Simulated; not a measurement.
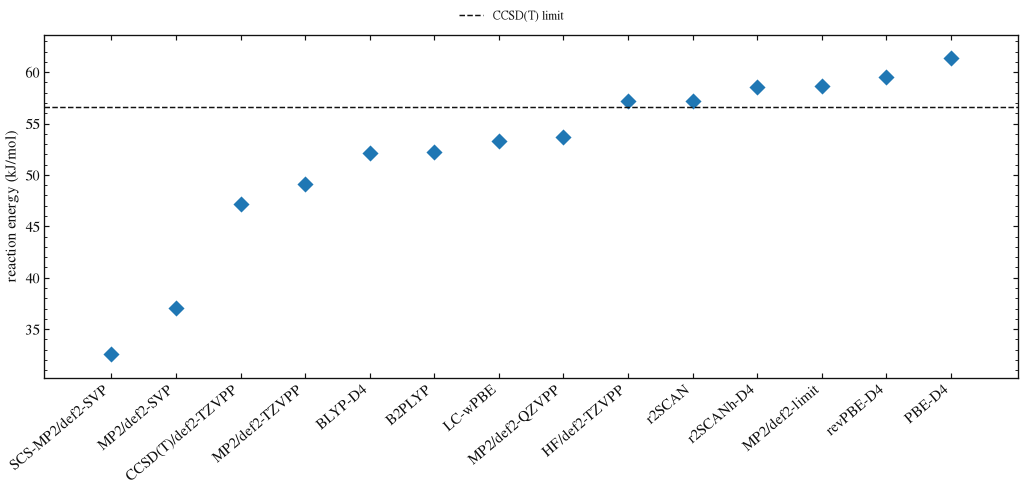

Electronic reaction energy of ZnH₂SeO ([OH][Zn][SeH]) + SiH₄O (O[SiH3]) → ZnSiH₄O₂ ([OH][Zn][O][SiH3]) + H₂Se ([SeH2]) (SMILES in brackets) at several levels (functionals in def2-TZVPP unless a basis is named), isolated molecules at PBE0-D4 triple-zeta geometries, minima by their frequencies, no zero-point or thermal terms. The line is frozen-core CCSD(T) at the basis limit (MP2 extrapolated from triple and quadruple zeta, plus CCSD(T) less MP2 in a smaller set). Choice of cores on heavy atoms: Zn/Cu 3s3p. B2PLYP holds a correlation term that converges slowly with the basis, so part of the distance to the limit is basis error. No dispersion term is added to B2PLYP, LC-wPBE and r2SCAN. The distance of SCS-MP2/def2-SVP, MP2/def2-SVP, CCSD(T)/def2-TZVPP, MP2/def2-TZVPP and MP2/def2-QZVPP to the limit includes basis error. The limit lies 9.5 kJ/mol from CCSD(T)/def2-TZVPP, so the line itself is uncertain by a part of that.

Q: What range do the values span, the line included?

A: From 32.6 kJ/mol (SCS-MP2/def2-SVP) to 61.3 kJ/mol (PBE-D4).

Q: What do zero-point energy and temperature add?

A: Zero-point change −9.2 kJ/mol; at 298.15 K and 1 bar the CCSD(T) limit plus thermal terms gives an enthalpy of reaction of 49.2 and a free energy of 45.5 kJ/mol (harmonic PBE0-D4 modes, ideal gas).

Note: no scalar relativity up to krypton; outer-core shells are correlated without core-valence functions, which makes the correlated values less sure; one conformer of each flexible molecule.
